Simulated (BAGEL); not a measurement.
# BH2ClO2 (SMILES OB(O)Cl) at HF/3-21G (density fitting with qzvpp-jkfit)

What is the energy change on altering one bond length of BH2ClO2 at HF/3-21G (density fitting with qzvpp-jkfit)? 

Program for the calculation: BAGEL 1.2.2.

1 further run of the same task is left out (set aside as unsound or not needed).

## 1. Starting point

The species is BH2ClO2 (6 atoms), meant as a singlet with charge 0. SMILES: `OB(O)Cl`. Geometry: relaxed at PBE0-D4/def2-TZVP. This is one conformer, not always the lowest.

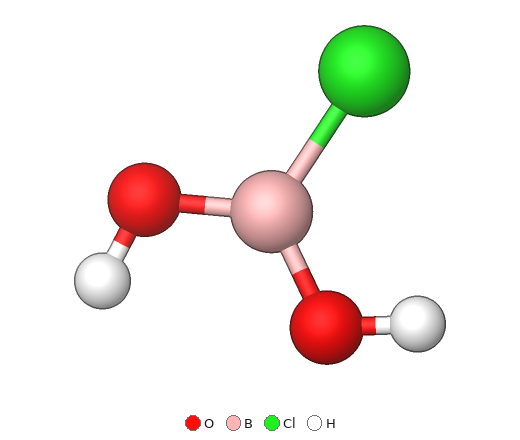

The structure, seen from a chosen angle (oxygen red, boron pink, chlorine green, hydrogen white).

## 2. A single-point energy at HF/3-21G (density fitting with qzvpp-jkfit)

calc.json

```json
{ "bagel": [

{
  "title": "molecule",
  "basis": "3-21g",
  "df_basis": "qzvpp-jkfit",
  "angstrom": true,
  "geometry": [
    { "atom": "O", "xyz": [       0.157800,       1.025400,      -0.442100 ] },
    { "atom": "B", "xyz": [      -0.128000,      -0.227600,      -0.007300 ] },
    { "atom": "O", "xyz": [       0.609200,      -0.813900,       0.958100 ] },
    { "atom": "Cl", "xyz": [      -1.481400,      -1.141400,      -0.691700 ] },
    { "atom": "H", "xyz": [      -0.434400,       1.336500,      -1.130000 ] },
    { "atom": "H", "xyz": [       1.319000,      -0.243000,       1.267000 ] }
  ]
},

{ "title": "hf" },

{ "title": "print", "file": "orbitals.molden", "orbitals": true }

]}
```

The run is started by

```bash
BAGEL_NUM_THREADS=1 BAGEL calc.json > calc.out
```

What it wrote:

```text
* using 1 threads per process

  ===============================================================
  ===============================================================

  *** Geometry ***

  { "atom" : "O", "xyz" : [      0.298199,      1.937725,     -0.835448 ] },
  { "atom" : "B", "xyz" : [     -0.241885,     -0.430102,     -0.013795 ] },
  { "atom" : "O", "xyz" : [      1.151221,     -1.538048,      1.810547 ] },
  { "atom" : "Cl", "xyz" : [     -2.799440,     -2.156933,     -1.307124 ] },
  { "atom" : "H", "xyz" : [     -0.820897,      2.525619,     -2.135391 ] },
  { "atom" : "H", "xyz" : [      2.492549,     -0.459203,      2.394283 ] },

  Number of auxiliary basis functions:      393

  Since a DF basis is specified, we compute 2- and 3-index integrals:
    o Being stored without compression. Storage requirement is 0.006 GB

  Number of basis functions:       44
  Number of electrons      :       40

    * METHOD: MOLECULE                             0.08

  *** RHF ***

  === Nuclear Repulsion ===
   144.9028822971

      * DIIS with orbital gradients will be used.

  === RHF iteration (3-21g) ===
      0       -631.90077936          0.03269307           0.02
      1       -632.01696299          0.01789828           0.02
      2       -632.05328473          0.00143573           0.02
      3       -632.05382045          0.00027023           0.02
      4       -632.05384826          0.00007695           0.02
      5       -632.05385070          0.00001498           0.02
      6       -632.05385080          0.00000404           0.02
      7       -632.05385080          0.00000203           0.02
      8       -632.05385080          0.00000042           0.02
      9       -632.05385080          0.00000020           0.02
     10       -632.05385080          0.00000004           0.02
     11       -632.05385080          0.00000001           0.02
     12       -632.05385080          0.00000000           0.02
    * SCF iteration converged.

    * Permanent dipole moment:
           (   -0.509604,    -1.041123,     0.123183) a.u.

    * METHOD: HF                                   0.28

    * METHOD: PRINT                                0.00

  ===============================================================
```

Wall time 0.52 s (1 thread of Arm Neoverse V2, shared host); peak memory 0.081 GiB.

## 3. The distorted shape at the same level

hf.json

```json
{ "bagel" : [

{
  "title" : "molecule",
  "basis" : "3-21g",
  "df_basis" : "qzvpp-jkfit",
  "angstrom" : "true",
  "geometry" : [
    { "atom" : "O", "xyz" : [      -0.055133,       0.854136,      -0.534767 ] },
    { "atom" : "B", "xyz" : [      -0.340933,      -0.398864,      -0.099967 ] },
    { "atom" : "O", "xyz" : [       0.396267,      -0.985164,       0.865433 ] },
    { "atom" : "Cl", "xyz" : [      -1.694333,      -1.312664,      -0.784367 ] },
    { "atom" : "H", "xyz" : [      -0.647333,       1.165236,      -1.222667 ] },
    { "atom" : "H", "xyz" : [       1.319000,      -0.243000,       1.267000 ] }
  ]
},

{ "title" : "hf", "charge" : 0 },

{ "title" : "print", "file" : "orbitals.molden", "orbitals" : "true" }

]}
```

The run is started by

```bash
BAGEL_NUM_THREADS=1 BAGEL hf.json > hf.out
```

What it wrote:

```text
* using 1 threads per process

  ===============================================================
  ===============================================================

  *** Geometry ***

  { "atom" : "O", "xyz" : [     -0.104186,      1.614083,     -1.010563 ] },
  { "atom" : "B", "xyz" : [     -0.644270,     -0.753744,     -0.188910 ] },
  { "atom" : "O", "xyz" : [      0.748836,     -1.861690,      1.635431 ] },
  { "atom" : "Cl", "xyz" : [     -3.201825,     -2.480575,     -1.482239 ] },
  { "atom" : "H", "xyz" : [     -1.223282,      2.201977,     -2.310506 ] },
  { "atom" : "H", "xyz" : [      2.492549,     -0.459203,      2.394283 ] },

  Number of auxiliary basis functions:      393

  Since a DF basis is specified, we compute 2- and 3-index integrals:
    o Being stored without compression. Storage requirement is 0.006 GB

  Number of basis functions:       44
  Number of electrons      :       40

    * METHOD: MOLECULE                             0.08

  *** RHF ***

  === Nuclear Repulsion ===
   143.4948997317

      * DIIS with orbital gradients will be used.

  === RHF iteration (3-21g) ===
      0       -631.84233642          0.03386872           0.02
      1       -631.96241946          0.01994112           0.02
      2       -632.00815393          0.00193293           0.02
      3       -632.00903943          0.00079181           0.02
      4       -632.00915410          0.00019079           0.02
      5       -632.00916461          0.00005613           0.02
      6       -632.00916574          0.00001928           0.02
      7       -632.00916588          0.00000434           0.02
      8       -632.00916589          0.00000232           0.02
      9       -632.00916589          0.00000099           0.02
     10       -632.00916589          0.00000038           0.02
     11       -632.00916589          0.00000012           0.02
     12       -632.00916589          0.00000004           0.02
     13       -632.00916589          0.00000001           0.02
     14       -632.00916589          0.00000000           0.02
    * SCF iteration converged.

    * Permanent dipole moment:
           (   -0.600465,    -1.083653,     0.066942) a.u.

    * METHOD: HF                                   0.31

    * METHOD: PRINT                                0.00

  ===============================================================
```

Run time: 0.56 s. Hardware: 1 thread of Arm Neoverse V2, shared host; peak memory 0.081 GiB.

## 4. What came out

Level: HF/3-21G (density fitting with qzvpp-jkfit).

| quantity | value |
| --- | --- |
| first shape: total energy | -632.05385 Eh |
| first shape: dipole moment | 2.96 D |
| first shape: HOMO energy | -12.68 eV |
| first shape: LUMO energy | 5.44 eV |
| first shape: HOMO–LUMO gap | 18.12 eV |
| distorted shape: total energy | -632.00917 Eh |
| distorted shape: dipole moment | 3.15 D |
| distorted shape: HOMO energy | -12.61 eV |
| distorted shape: LUMO energy | 3.96 eV |
| distorted shape: HOMO–LUMO gap | 16.57 eV |
| energy change with the O3–H6 bond stretched from 0.962 to 1.250 Å | 1.216 eV |

What this shows: With the O3–H6 bond stretched from 0.962 to 1.250 Å the energy rises by 1.22 eV (28 kcal/mol). The first shape isn't relaxed at this level, so the change isn't measured from a minimum.
